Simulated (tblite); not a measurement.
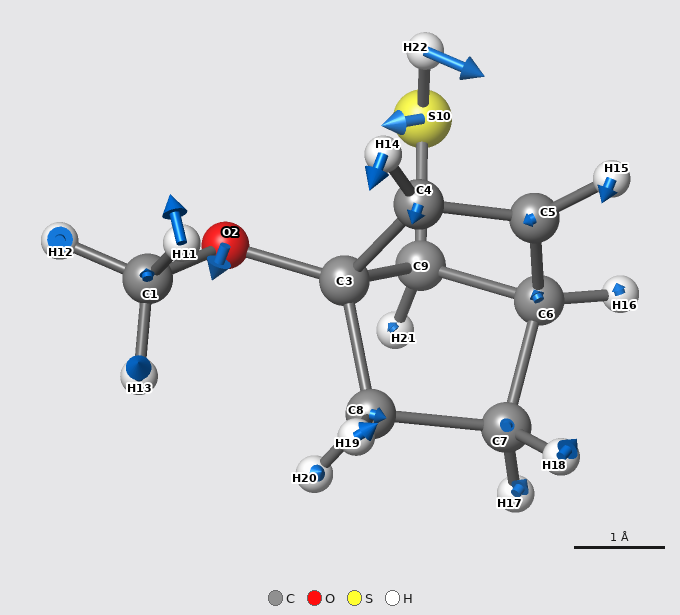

A relaxation of C8H12OS. The starting structure is drawn; blue arrows show the displacements, 5 times their true length. The two geometries are superimposed by the best rigid fit.

A ball-and-stick model, seen at a tilt.

The calculation used GFN2-xTB geometry optimisation, gas phase (tblite). 

> Atoms of which element are displaced furthest, and by how much?

Hydrogen: up to 0.15 Å, against 0.11 Å for sulfur.

> Describe the change and its energy.

The largest move after the best rigid fit is that of H22, 0.15 Å. By element the largest moves are H 0.15 Å, S 0.11 Å, O 0.09 Å, C 0.05 Å. Near-neighbour distances that change, for instance: C9–S10 1.840 → 1.809 Å, C3–C4 1.536 → 1.515 Å, C1–O2 1.429 → 1.408 Å, C3–C8 1.545 → 1.561 Å. Among the angles between lasting bonds that change: O2–C3–C4 115.1° → 118.8°, C4–C3–C8 107.5° → 104.9°, C3–C9–S10 118.9° → 116.6°. Over 64 geometry steps the energy falls by 9.83 kJ/mol. Cost: 0.76 s on 1 thread of Intel(R) Xeon(R) 6975P-C, on a shared host.
